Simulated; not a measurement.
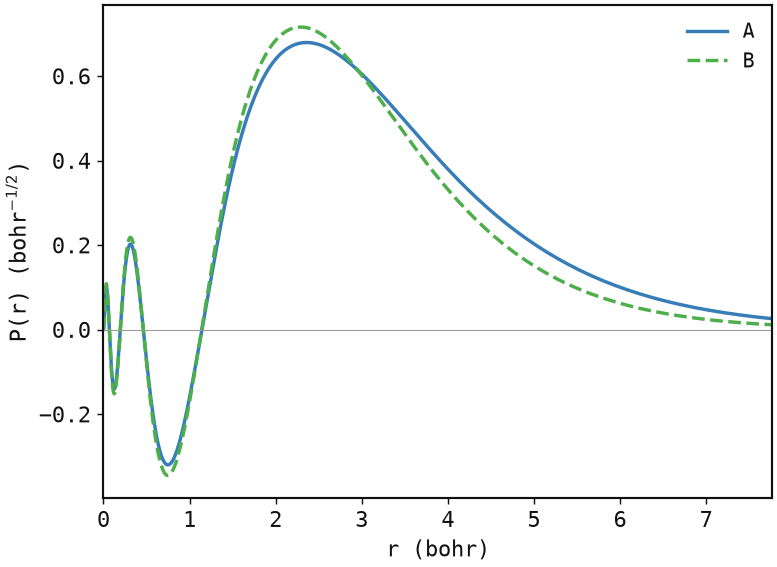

Two charge states of bismuth were computed: Bi²⁺ in [Xe] 4f14 5d10 6s2 6p1 (high spin); Bi⁺ in [Xe] 4f14 5d10 6s2 6p2 (both spins equally filled). Theory: scalar-relativistic Kohn-Sham, SCAN, spin-polarised, spherical densities, finite nucleus (computed with the in-house radial solver).

The plot shows P(r) = r R(r) of the 6p up orbital in both runs (large components where relativistic).

**Which curve belongs to which run?**

A is Bi⁺ in [Xe] 4f14 5d10 6s2 6p2 (both spins equally filled) (⟨r⟩ = 2.78 bohr, eigenvalue −11.6 eV); B is Bi²⁺ in [Xe] 4f14 5d10 6s2 6p1 (high spin) (⟨r⟩ = 2.60 bohr, eigenvalue −19.8 eV). Fewer electrons screen less, so the orbital shrinks.

Of two timed runs behind this, the shorter took 0.28 s of wall time and the longer 0.29 s, on one thread (processor not recorded).
